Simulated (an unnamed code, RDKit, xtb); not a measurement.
**C4H8: which of the isomers drawn lies lowest?**

A sample of isomers of C4H8 is drawn. Aim: find which of them has the lowest free energy at 298.15 K, then its properties. The sample is small against all isomers, and the most stable one of this formula need not be in it.

The funnel: GFN2-xTB relaxations, single points with a density functional, relaxations at B3LYP-D3(BJ)/def2-SVP, harmonic vibrations, and a last energy at a higher level. All values are calculated.

### 1 Drawing up candidates

Isomers were taken from a list of plausible structures; this is a sample, not all of them. That gives 5 candidates.

Candidates are built by distance geometry, with a force field where one applies, in up to four conformers (letters a to d).

### 2 Search with GFN2-xTB

All 6 starts are relaxed the same way. One of them, c987a (taken from a list of plausible isomers, embedded by distance geometry and MMFF94), in full:

start.xyz reads:

```xyz
12
c987a
C      1.939071    -1.134577     2.866616
C      0.868242    -0.902936     1.794746
C     -0.056209     0.125972     1.871278
C     -1.062630     0.397822     0.874452
H      2.880713    -1.161849     2.413924
H      1.764874    -2.129919     3.302415
H      1.885794    -0.422531     3.636262
H      0.803080    -1.589446     1.002060
H      0.008752     0.829851     2.708199
H     -2.040509     0.367557     1.318760
H     -1.035190    -0.338526     0.028141
H     -0.922739     1.362686     0.380968
```

Started as:

```sh
$ xtb start.xyz --gfn 2 --opt
```

Log, shortened:

```text
* xtb version 6.7.1
[...]
          :  # basis functions                  24          :
[...]
          :  # electrons                        24          :
[...]
          :  Hamiltonian                  GFN2-xTB          :
[...]
          :  net charge                          0          :
          :  unpaired electrons                  0          :
[...]
   *** convergence criteria satisfied after 9 iterations ***
[...]
   *** GEOMETRY OPTIMIZATION CONVERGED AFTER 6 ITERATIONS ***
[...]
   *** convergence criteria satisfied after 3 iterations ***
[...]
         ::                     SUMMARY                     ::
         :::::::::::::::::::::::::::::::::::::::::::::::::::::
         :: total energy             -12.612393100072 Eh    ::
         :: gradient norm              0.000308675580 Eh/a0 ::
         :: HOMO-LUMO gap              5.283761292992 eV    ::
         ::.................................................::
         :: SCC energy               -12.836231949303 Eh    ::
         :: -> isotropic ES            0.002785681865 Eh    ::
         :: -> anisotropic ES          0.003998466122 Eh    ::
         :: -> anisotropic XC          0.009542589280 Eh    ::
         :: -> dispersion             -0.005053924217 Eh    ::
         :: repulsion energy           0.223838849231 Eh    ::
         :: add. restraining           0.000000000000 Eh    ::
         :: total charge              -0.000000000000 e     ::
         :::::::::::::::::::::::::::::::::::::::::::::::::::::
[...]
        12        2.0000           -0.3816510             -10.3853 (HOMO)
        13                         -0.1874763              -5.1015 (LUMO)
[...]
     #   Z          covCN         q      C6AA      α(0)
     1   6 C        3.755    -0.102    22.508     6.765
     2   6 C        2.888    -0.043    29.065     8.839
     3   6 C        2.888    -0.043    29.065     8.839
     4   6 C        3.755    -0.102    22.509     6.765
     5   1 H        0.925     0.041     2.436     2.441
     6   1 H        0.925     0.041     2.434     2.440
     7   1 H        0.925     0.036     2.497     2.471
     8   1 H        0.925     0.027     2.635     2.538
     9   1 H        0.925     0.027     2.635     2.538
    10   1 H        0.925     0.041     2.435     2.440
    11   1 H        0.925     0.036     2.497     2.471
    12   1 H        0.925     0.041     2.433     2.440
[...]
     #   Z sym  total        # sym  WBO       # sym  WBO       # sym  WBO
 ---------------------------------------------------------------------------
     1   6 C    3.998 --     2 C    1.037     7 H    0.986     5 H    0.972
                             6 H    0.972
     2   6 C    3.991 --     3 C    1.929     1 C    1.037     8 H    0.966
     3   6 C    3.991 --     2 C    1.929     4 C    1.037     9 H    0.966
     4   6 C    3.998 --     3 C    1.037    11 H    0.986    10 H    0.972
                            12 H    0.972
     5   1 H    0.998 --     1 C    0.972
     6   1 H    0.998 --     1 C    0.972
     7   1 H    0.999 --     1 C    0.986
     8   1 H    0.999 --     2 C    0.966
     9   1 H    0.999 --     3 C    0.966
    10   1 H    0.998 --     4 C    0.972
    11   1 H    0.999 --     4 C    0.986
[...]
molecular dipole:
                 x           y           z       tot (Debye)
 q only:       -0.000      -0.000       0.000
   full:       -0.000      -0.000       0.000       0.002
molecular quadrupole (traceless):
[...]
          | TOTAL ENERGY              -12.612393100072 Eh   |
          | GRADIENT NORM               0.000308675580 Eh/α |
          | HOMO-LUMO GAP               5.283761292992 eV   |
           -------------------------------------------------
[...]
```

### 3 What the search left

6 of the 6 relaxations converged. 6 distinct structures remain:

```
label  start  SMILES after     spin  energy (kcal/mol)
c248a  drawn        C1CCC1  singlet                0.0
c599a  drawn       C=C(C)C  singlet                6.4
c987a  drawn       C/C=C/C  singlet                7.1
c762a  drawn       C/C=C\C  singlet                8.6
c766a  drawn         C=CCC  singlet               11.1
c766b  drawn         C=CCC  singlet               11.7
```

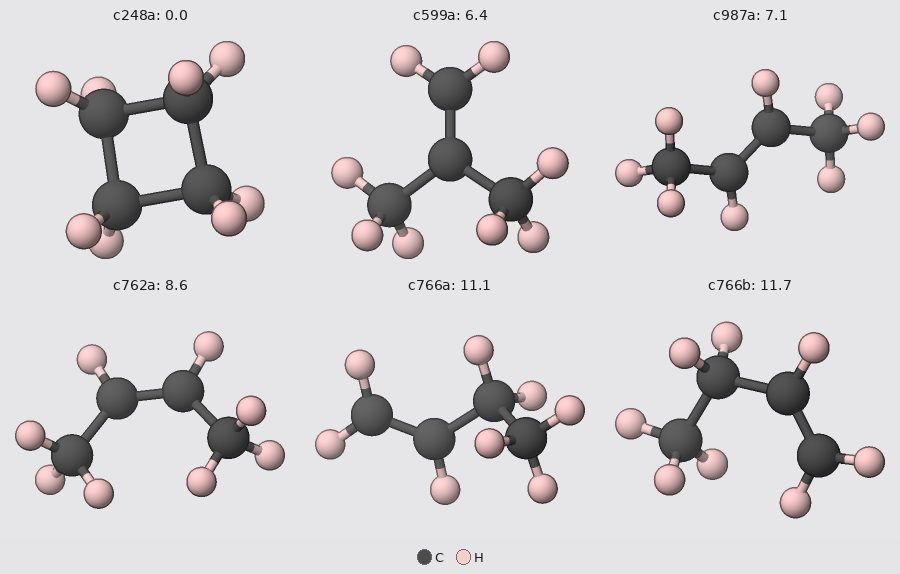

The 6 lowest minima that did not fall apart, with their GFN2-xTB energies in kcal/mol.

### 4 Second filter: single points

A choice of the minima (the low ones first, few conformers of a pattern, up to a cap) and the lowest that fell apart get a single point at r2SCAN-D4/def2-SVP on the tight-binding geometry, and one at HF/STO-3G for comparison. The lowest singlets are also tried as triplets at the same geometry (label ending in t). The first, c248a:

input.yaml reads:

```yaml
crystal:
  periodic: [false, false, false]
  atoms:
    - {symbol: C, position_ang: [0.150395, -1.423364, 2.069659]}
    - {symbol: C, position_ang: [1.380516, -0.534651, 2.310120]}
    - {symbol: C, position_ang: [0.610254, 0.665189, 1.737557]}
    - {symbol: C, position_ang: [-0.495710, -0.288636, 1.260011]}
    - {symbol: H, position_ang: [-0.391976, -1.654663, 2.984356]}
    - {symbol: H, position_ang: [0.332520, -2.349197, 1.527471]}
    - {symbol: H, position_ang: [1.703220, -0.441090, 3.345063]}
    - {symbol: H, position_ang: [2.236294, -0.819567, 1.701342]}
    - {symbol: H, position_ang: [1.120314, 1.228391, 0.958528]}
    - {symbol: H, position_ang: [0.271566, 1.358129, 2.505334]}
    - {symbol: H, position_ang: [-0.470226, -0.465311, 0.186622]}
    - {symbol: H, position_ang: [-1.510541, -0.019848, 1.546110]}
basis:
  gaussian:
    orbitals: def2-SVP
hamiltonian:
  xc: {name: r2SCAN}
  dispersion: d4
scf:
  lower_state_search: off
output:
  orbitals: {seedname: orbitals}
```

Started as:

```sh
$ dft run input.yaml --threads 2 --pin off --max-ram 5220MiB --events-out events.jsonl --progress --plain --runs-dir runs
```

Log, shortened:

```text
Warning: RAYON_NUM_THREADS=2 ignored (pool sized by the plan → 2); use --threads N
Functional definition: r2SCAN
  name "r2SCAN"
[...]
1096 factors; their error is unknown
[...]
mean field -4271.86235416 eV, -156.9880459431 hartree, gradient 5.1e-6 eV, S^2 0.000000; 0 other end points of the search recorded, 0 dependent functions left out
reference -4271.86236383 eV, -156.9880462986 hartree; 16, 16 occupied and 80, 80 virtual orbitals, 1096 factors
Total energy: -4271.91050488 eV, -156.9898154494 hartree
Checks for a lower state left out: stability, starts, cluster_reference, orbital_swaps, neighbouring_geometries, increment
```

Run time: 1.6 s. Hardware: 2 threads of Intel Xeon Platinum 8259CL at 2.50GHz (Skylake/Cascade Lake), shared host; peak memory 0.13 GiB.

Relative energies in kcal/mol, each column from its lowest structure that stays in one piece:

```
 label   SMILES     spin  GFN2-xTB  HF/STO-3G  r2SCAN-D4/def2-SVP
 c599a  C=C(C)C  singlet       6.4       18.0                 0.0
 c987a  C/C=C/C  singlet       7.1       17.7                 0.7
 c762a  C/C=C\C  singlet       8.6       19.3                 1.6
 c766b    C=CCC  singlet      11.7       22.2                 4.0
 c766a    C=CCC  singlet      11.1       21.3                 4.4
 c248a   C1CCC1  singlet       0.0        0.0                 7.8
c599at  C=C(C)C  triplet         –          –                98.3
c987at  C/C=C/C  triplet         –          –                99.0
```

### 5 Third filter: density-functional geometries

5 candidates are relaxed at B3LYP-D3(BJ)/def2-SVP (chosen among the lowest in one piece, one conformer a pattern). The first, c599a:

input.yaml reads:

```yaml
basis:
  gaussian:
    orbitals: def2-SVP
crystal:
  periodic: [false, false, false]
  atoms:
    - {symbol: C, position_ang: [0.124947, -1.028055, 3.231438]}
    - {symbol: C, position_ang: [0.365485, -0.484063, 2.050238]}
    - {symbol: C, position_ang: [1.750309, -0.151350, 1.583475]}
    - {symbol: C, position_ang: [-0.726614, -0.152008, 1.078879]}
    - {symbol: H, position_ang: [-0.874296, -1.261607, 3.558407]}
    - {symbol: H, position_ang: [0.917037, -1.262616, 3.922466]}
    - {symbol: H, position_ang: [2.492474, -0.422525, 2.329407]}
    - {symbol: H, position_ang: [1.973477, -0.681884, 0.658118]}
    - {symbol: H, position_ang: [1.832750, 0.916091, 1.379547]}
    - {symbol: H, position_ang: [-1.701617, -0.419669, 1.476988]}
    - {symbol: H, position_ang: [-0.720291, 0.914657, 0.855548]}
    - {symbol: H, position_ang: [-0.572263, -0.685878, 0.141456]}
hamiltonian:
  xc: {name: B3LYP}
  dispersion: d3bj
scf:
  lower_state_search: off
relax:
  f_tol: 0.003
```

Started as:

```sh
$ dft run input.yaml --threads 2 --pin off --max-ram 5220MiB --events-out events.jsonl --progress --plain --runs-dir runs
```

Log, shortened:

```text
Warning: RAYON_NUM_THREADS=2 ignored (pool sized by the plan → 2); use --threads N
[...]
Functional definition: B3LYP
  name "B3LYP"
[...]
1107 factors; integrals over basis functions are off by at most 3.3e-4 eV
[...]
mean field -4275.22973884 eV, -157.1117950477 hartree, gradient 2.3e-6 eV, S^2 0.000000; 0 other end points of the search recorded, 0 dependent functions left out
[...]
reference -4275.22995050 eV, -157.1118028259 hartree; 16, 16 occupied and 80, 80 virtual orbitals, 1107 factors
relax step   1: F+E_penalty+E_count = -4275.59120675 eV  Δ(F+E_penalty+E_count) = +0.000e0 eV  max|allowed force component| = 7.016e-1 eV/Å  Δτ_max = 0.0000 Å  (13 SCF iters, accepted)
[...]
relax step   5: F+E_penalty+E_count = -4275.63775020 eV  Δ(F+E_penalty+E_count) = +6.270e-5 eV  max|allowed force component| = 3.528e-2 eV/Å  Δτ_max = 0.0097 Å  (13 SCF iters, rejected (line search))
[...]
Atom 3 at    -0.737281    -0.151948     1.079408 Å, force     0.000385    -0.000070    -0.000034 eV/Å
Atom 4 at    -0.896004    -1.271941     3.569918 Å, force     0.000394    -0.000241    -0.000304 eV/Å
Atom 5 at     0.932449    -1.272250     3.941989 Å, force    -0.000291     0.000102    -0.000237 eV/Å
Atom 6 at     2.518501    -0.418722     2.337930 Å, force     0.000310     0.000195     0.000082 eV/Å
Atom 7 at     1.999268    -0.682739     0.649360 Å, force     0.000422     0.000011     0.000414 eV/Å
Atom 8 at     1.855059     0.926271     1.367801 Å, force    -0.000225    -0.000105    -0.000288 eV/Å
Atom 9 at    -1.728817    -0.417193     1.473959 Å, force    -0.000286     0.000058    -0.000162 eV/Å
Atom 10 at    -0.737668     0.925833     0.838120 Å, force     0.000261    -0.000104     0.000040 eV/Å
Atom 11 at    -0.591478    -0.684396     0.122807 Å, force    -0.000629     0.000306     0.000222 eV/Å
Dipole moment:     0.021783     0.049596    -0.107005 e Å
Checks for a lower state left out: stability, starts, cluster_reference, orbital_swaps, neighbouring_geometries, increment
```

Run time: 11 s. Hardware: 2 threads of Intel Xeon Platinum 8259CL at 2.50GHz (Skylake/Cascade Lake), shared host; peak memory 0.18 GiB.

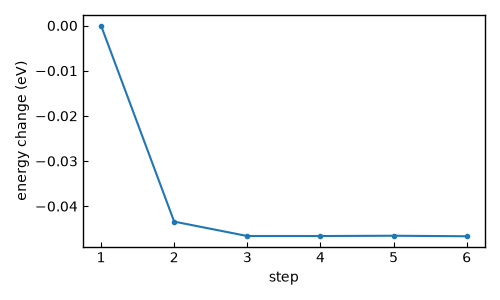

Energy along the run, all evaluated steps.

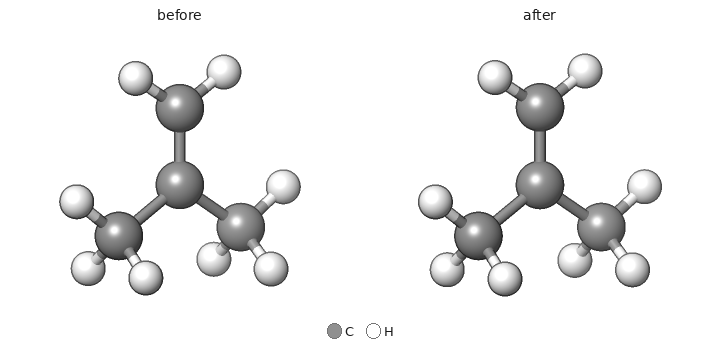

Before and after, at one scale.

After the run. Bond lengths: C1–C2 1.340 Å, C2–C3 1.506 Å, C2–C4 1.506 Å, C1–H5 1.094 Å, C1–H6 1.094 Å, C3–H7 1.100 Å, C3–H8 1.104 Å, C3–H9 1.104 Å, C4–H10 1.100 Å, C4–H11 1.104 Å, C4–H12 1.104 Å. Some angles: C1–C2–C3 122.2°, C1–C2–C4 122.2°, C3–C2–C4 115.5°, C2–C1–H5 121.5°, C2–C1–H6 121.5°, C2–C3–H7 112.1°, C2–C3–H8 110.8°, C2–C3–H9 110.8°, C2–C4–H10 112.1°, C2–C4–H11 110.8°.

### 6 After refinement

```
label     spin  r2SCAN-D4/def2-SVP (kcal/mol)  B3LYP-D3(BJ)/def2-SVP, relaxed (kcal/mol)  time
c599a  singlet                            0.0                                        0.0  11 s
c987a  singlet                            0.7                                        0.6  11 s
c762a  singlet                            1.6                                        1.4  11 s
c766b  singlet                            4.0                                        3.6  12 s
c248a  singlet                            7.8                                        8.9  18 s
```

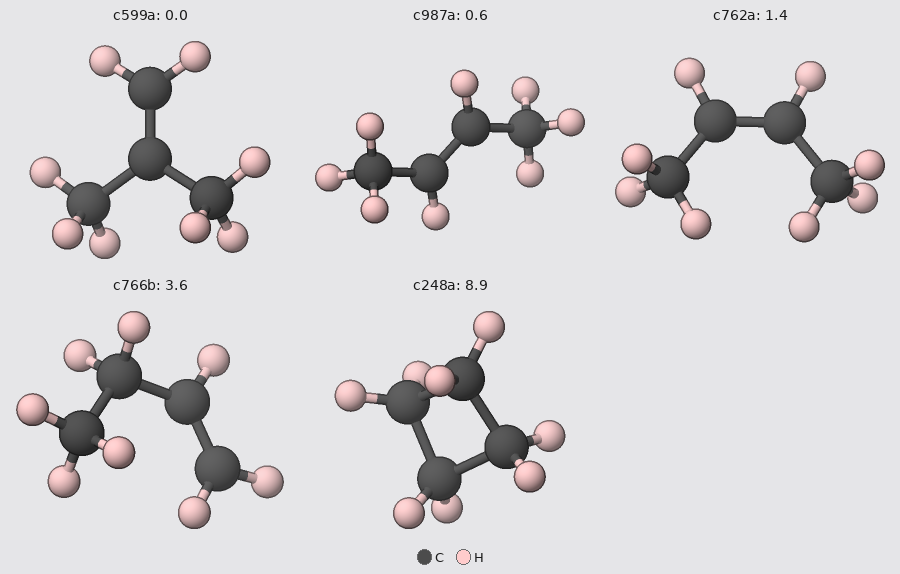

The relaxed structures, with energies at B3LYP-D3(BJ)/def2-SVP in kcal/mol.

### 7 Vibrations and thermal terms

The lowest few in one piece go on as finalists. Harmonic vibrations at B3LYP-D3(BJ)/def2-SVP test each finalist and give the zero-point energy and the thermal terms. The first, c599a:

input.yaml reads:

```yaml
crystal:
  periodic: [false, false, false]
  atoms:
    - {symbol: C, position_ang: [0.121983, -1.036452, 3.246245]}
    - {symbol: C, position_ang: [0.365388, -0.483501, 2.050590]}
    - {symbol: C, position_ang: [1.759998, -0.151870, 1.587842]}
    - {symbol: C, position_ang: [-0.737281, -0.151948, 1.079408]}
    - {symbol: H, position_ang: [-0.896004, -1.271941, 3.569918]}
    - {symbol: H, position_ang: [0.932449, -1.272250, 3.941989]}
    - {symbol: H, position_ang: [2.518501, -0.418722, 2.337930]}
    - {symbol: H, position_ang: [1.999268, -0.682739, 0.649360]}
    - {symbol: H, position_ang: [1.855059, 0.926271, 1.367801]}
    - {symbol: H, position_ang: [-1.728817, -0.417193, 1.473959]}
    - {symbol: H, position_ang: [-0.737668, 0.925833, 0.838120]}
    - {symbol: H, position_ang: [-0.591478, -0.684396, 0.122807]}
basis:
  gaussian:
    orbitals: def2-SVP
hamiltonian:
  xc: {name: B3LYP}
  dispersion: d3bj
scf:
  lower_state_search: off
phonons: {}
```

Started as:

```sh
$ dft run input.yaml --threads 2 --pin off --max-ram 5220MiB --events-out events.jsonl --progress --plain --runs-dir runs
```

Log, shortened:

```text
Warning: RAYON_NUM_THREADS=2 ignored (pool sized by the plan → 2); use --threads N
Functional definition: B3LYP
  name "B3LYP"
[...]
1107 factors; integrals over basis functions are off by at most 3.6e-4 eV
[...]
mean field -4275.27985946 eV, -157.1136369465 hartree, gradient 1.2e-6 eV, S^2 0.000000; 0 other end points of the search recorded, 0 dependent functions left out
[...]
reference -4275.28007250 eV, -157.1136447753 hartree; 16, 16 occupied and 80, 80 virtual orbitals, 1107 factors
[...]
1107 factors; integrals over basis functions are off by at most 3.6e-4 eV
[...]
mean field -4275.27964951 eV, -157.1136292310 hartree, gradient 1.1e-6 eV, S^2 0.000000; 0 other end points of the search recorded, 0 dependent functions left out
[...]
reference -4275.27986254 eV, -157.1136370598 hartree; 16, 16 occupied and 80, 80 virtual orbitals, 1107 factors
[...]
Atom 6 at     2.518501    -0.418722     2.337930 Å, force     0.000303     0.000197     0.000073 eV/Å
Atom 7 at     1.999268    -0.682739     0.649360 Å, force     0.000424     0.000005     0.000404 eV/Å
Atom 8 at     1.855059     0.926271     1.367801 Å, force    -0.000230    -0.000122    -0.000285 eV/Å
Atom 9 at    -1.728817    -0.417193     1.473959 Å, force    -0.000306     0.000054    -0.000154 eV/Å
Atom 10 at    -0.737668     0.925833     0.838120 Å, force     0.000262    -0.000087     0.000042 eV/Å
Atom 11 at    -0.591478    -0.684396     0.122807 Å, force    -0.000629     0.000305     0.000228 eV/Å
Dipole moment:     0.021783     0.049596    -0.107006 e Å
Vibrations: 170.78 213.93 384.03 438.97 442.73 700.34 826.33 917.28 955.42 979.10 1008.01 1071.88 1093.13 1292.43 1391.84 1399.13 1420.18 1443.01 1452.64 1460.93 1472.87 1732.35 3010.62 3015.88 3071.44 3073.94 3125.27 3126.09 3133.69 3225.97 cm⁻¹, zero-point energy 2.916742 eV
Checks for a lower state left out: stability, starts, cluster_reference, orbital_swaps, neighbouring_geometries, increment
```

Run time: 2.3 min. Hardware: 2 threads of Intel Xeon Platinum 8259CL at 2.50GHz (Skylake/Cascade Lake), shared host; peak memory 0.19 GiB.

### 8 Thermal terms of the finalists

At 298.15 K and 1 atm, ideal gas, rigid rotor and harmonic oscillator:

```
label   SMILES     spin  point group  lowest mode (cm⁻¹)  zero-point (kcal/mol)  G − E (kcal/mol)
c599a  C=C(C)C  singlet          C2v                 171                   67.3              50.5
c987a  C/C=C/C  singlet          C2h                 177                   67.3              50.5
c762a  C/C=C\C  singlet          C2v                 130                   67.4              50.4
c766b    C=CCC  singlet           Cs                 167                   67.8              50.8
c248a   C1CCC1  singlet          D2d                 169                   69.1              53.5
```

### 9 Energies at the top level

Single points at CCSD(T)/def2-SVP + MP2/def2-TZVPP - MP2/def2-SVP on the refined geometries decide the order.

c599a, CCSD(T)/def2-SVP:

Changes to input.yaml since step 7:

```diff
@@ -18,7 +18,5 @@
     orbitals: def2-SVP
-hamiltonian:
-  xc: {name: B3LYP}
-  dispersion: d3bj
-scf:
-  lower_state_search: off
-phonons: {}
+total_charge: 0
+correlation:
+  method: ccsd_t
+  frozen_orbitals: {H: 0, C: 1}
```

Started as:

```sh
$ dft run input.yaml --threads 2 --pin off --max-ram 5220MiB --events-out events.jsonl --progress --plain --runs-dir runs
```

Log, shortened:

```text
Warning: RAYON_NUM_THREADS=2 ignored (pool sized by the plan → 2); use --threads N
Functional definition: HF
  name "HF"
[...]
1002 factors; integrals over basis functions are off by at most 1.3e-3 eV
[...]
mean field -4244.99607043 eV, -156.0007282265 hartree, gradient 1.0e-6 eV, S^2 0.000000; 0 other end points of the search recorded, 0 dependent functions left out
4 core orbitals not correlated: weight in the atoms' cores, before any rotation towards them, 1.000 or more for the frozen orbitals, at most 0.000 for the correlated occupied ones
reference -4244.99607043 eV, -156.0007282265 hartree; 12, 12 occupied and 80, 80 virtual orbitals, 1002 factors
second order -15.30537774 eV of doubles, -0.00000000 eV of singles
cycle   1  -16.22836339 eV  change   -9.2e-1 eV  update   8.2e-2
[...]
cycle   8  -16.76233604 eV  change   -1.4e-6 eV  update   2.6e-5
perturbative correction -0.54755678 eV, -0.0201223407 hartree
Total energy: -4262.30596325 eV, -156.6368550549 hartree
```

Run time: 5.7 s. Hardware: 2 threads of Intel Xeon Platinum 8259CL at 2.50GHz (Skylake/Cascade Lake), shared host; peak memory 0.42 GiB.

### 10 c599a at MP2/def2-TZVPP

Changes to input.yaml since step 9:

```diff
@@ -16,7 +16,3 @@
 basis:
-  gaussian:
-    orbitals: def2-SVP
-total_charge: 0
-correlation:
-  method: ccsd_t
-  frozen_orbitals: {H: 0, C: 1}
+  gaussian: {orbitals: def2-TZVPP}
+correlation: {method: mp2, frozen_orbitals: {H: 0, C: 1}}
```

Started as:

```sh
$ dft run input.yaml --threads 2 --pin off --max-ram 5220MiB --events-out events.jsonl --progress --plain --runs-dir runs
```

Log:

```text
Warning: RAYON_NUM_THREADS=2 ignored (pool sized by the plan → 2); use --threads N
Functional definition: HF
  name "HF"
  exchange = exact_x
  correlation = 0
1370 factors; integrals over basis functions are off by at most 1.0e-3 eV
mean field evaluation 1: about -4246.1745 eV, gradient 3.5e1 eV
mean field evaluation 2: about -4246.1795 eV, gradient 3.5e1 eV
mean field evaluation 4: about -4249.5863 eV, gradient 3.6e0 eV
mean field evaluation 8: about -4249.6330 eV, gradient 1.9e-4 eV
mean field -4249.63295411 eV, -156.1711305590 hartree, gradient 1.9e-6 eV, S^2 0.000000; 0 other end points of the search recorded, 0 dependent functions left out
4 core orbitals not correlated: weight in the atoms' cores, before any rotation towards them, 1.000 or more for the frozen orbitals, at most 0.000 for the correlated occupied ones
reference -4249.63295411 eV, -156.1711305590 hartree; 12, 12 occupied and 220, 220 virtual orbitals, 1370 factors
second order -18.62515839 eV of doubles, -0.00000000 eV of singles
Total energy: -4268.25811250 eV, -156.8555925052 hartree
```

It took 5.4 s on 2 threads of Intel Xeon Platinum 8259CL at 2.50GHz (Skylake/Cascade Lake), shared host; peak memory 0.53 GiB.

(Continued in part 2 of 2.)
